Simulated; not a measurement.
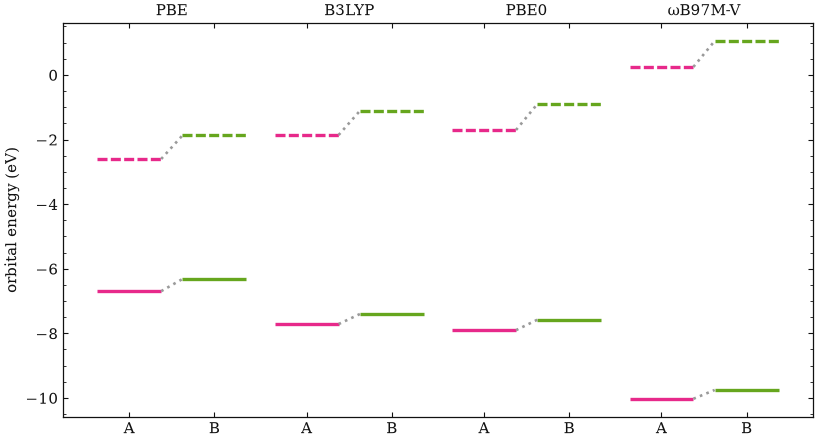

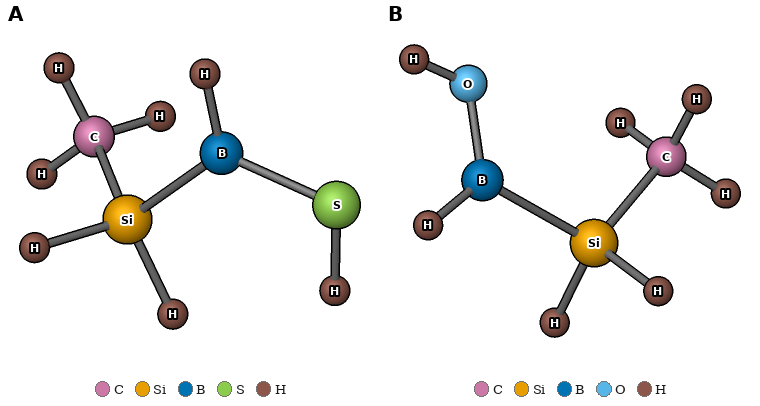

One change: A, CH₇BSSi (SMILES C[SiH2]BS), becomes B, CH₇BOSi (SMILES C[SiH2]BO). SH on B is replaced by OH. HOMO (solid) and LUMO (dashed) computed in def2-TZVPP at PBE0-D4/def2-TZVP geometries, both minima by their frequencies, gas phase. Empty levels above zero depend strongly on the basis.

### What does the change do to HOMO and LUMO?

PBE: the HOMO rises by 0.38 eV, the LUMO rises by 0.73 eV, and the separation goes from 4.09 to 4.45 eV. B3LYP: the HOMO rises by 0.31 eV, the LUMO rises by 0.75 eV, and the separation goes from 5.85 to 6.29 eV. PBE0: the HOMO rises by 0.32 eV, the LUMO rises by 0.80 eV, and the separation goes from 6.20 to 6.68 eV. ωB97M-V: the HOMO rises by 0.27 eV, the LUMO rises by 0.81 eV, and the separation goes from 10.28 to 10.81 eV.

### Do the functionals agree on the effect?

They agree on the direction for both levels; the HOMO shift lies between 0.27 and 0.38 eV and the LUMO shift between 0.73 and 0.81 eV, while the separations themselves differ by up to 6.4 eV between functionals.

Note: one conformer of each flexible molecule.
